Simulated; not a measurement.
C2H8BCaO (charge +1)

```csv
atom,x (Å),y (Å),z (Å)
C,-2.2580,-0.5948,2.9373
C,-2.8064,0.7135,2.2950
B,-1.7608,1.3624,1.3118
Ca,-3.1729,-0.9766,-0.1667
O,-1.8223,0.9297,-0.0161
H,-2.0059,-1.3887,2.2121
H,-2.9772,-1.0108,3.6486
H,-1.3300,-0.3962,3.4819
H,-3.7968,0.5352,1.8223
H,-3.0378,1.4177,3.1018
H,-1.1172,1.2834,-0.5874
H,-1.9934,-2.4736,-0.3938
H,-0.9022,2.1245,1.6187
```

Geometry: B3LYP/6-31G*.

Level of theory: isolated molecule in a Gaussian basis; Kohn-Sham density functional theory, functional PBE0.

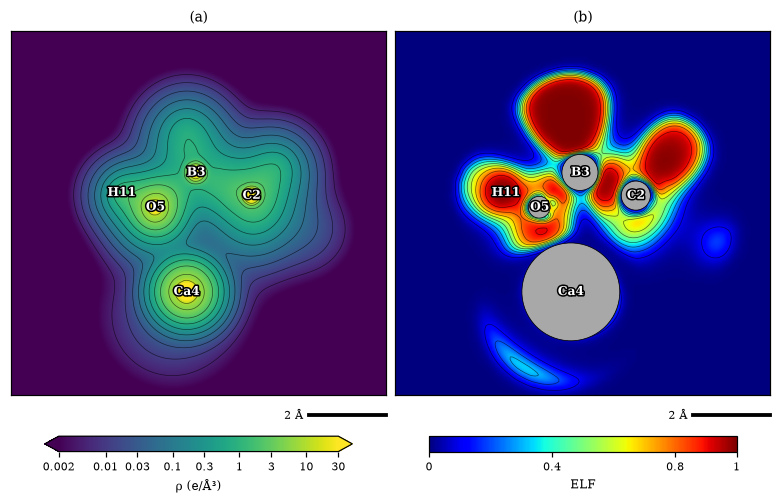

Figure 1. (a) total electron density; (b) electron localisation function on the plane of atoms C2, Ca4 and O5. Grey discs cover the atomic cores in the ELF map.

> What does the map show?

Atoms in the plane: C, B, Ca, O and H. B–O (1.40 Å): ρ at the midpoint is about 1.9 e/Å³; the ELF peaks at about 0.90 between the atoms, as expected for a shared but strongly polarised pair. C–B (1.58 Å): the density is about 1.4 e/Å³ at the midpoint; the ELF peaks at about 1 between the atoms; a shared electron pair. Ca–O (2.34 Å): the density is about 0.25 e/Å³ at the midpoint; the ELF is about 0.05 at the midpoint; a largely ionic contact. C–Ca (3.01 Å): ρ is about 0.08 e/Å³ halfway; the ELF is about 0.05 at the midpoint. Ca–B (3.11 Å): ρ at the midpoint is about 0.16 e/Å³; the ELF is about 0.15 at the midpoint.

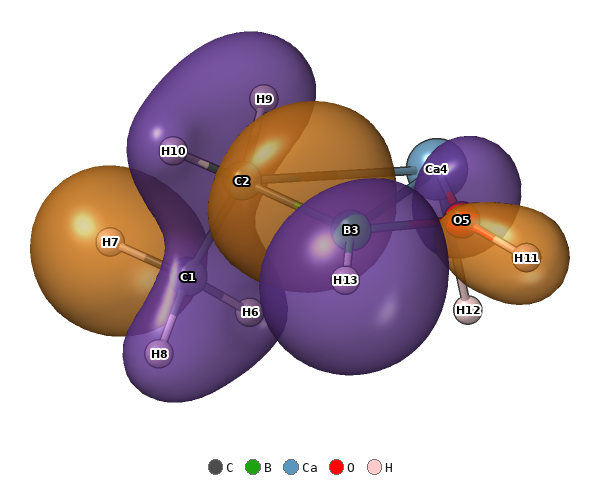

Figure 2. The HOMO−1 at ±0.08 Å⁻³ᐟ² (orange and purple are the two phases), seen from one side.

> What is the character of this orbital?

It lies mainly on C2 (about 25 %), B3 (about 20 %), H13 (about 15 %), C1 (about 15 %) and H7 (about 10 %). Its energy is −13.57 eV.

The run behind this (13 atoms in its input) needed 9.6 s (wall time) on 2 threads of Arm Neoverse V2. Launch command: `dft run input.yaml --threads 2 --pin off --max-ram 4350MiB --events-out events.jsonl --progress --plain --runs-dir runs`. The host was shared, and the program was a development build.
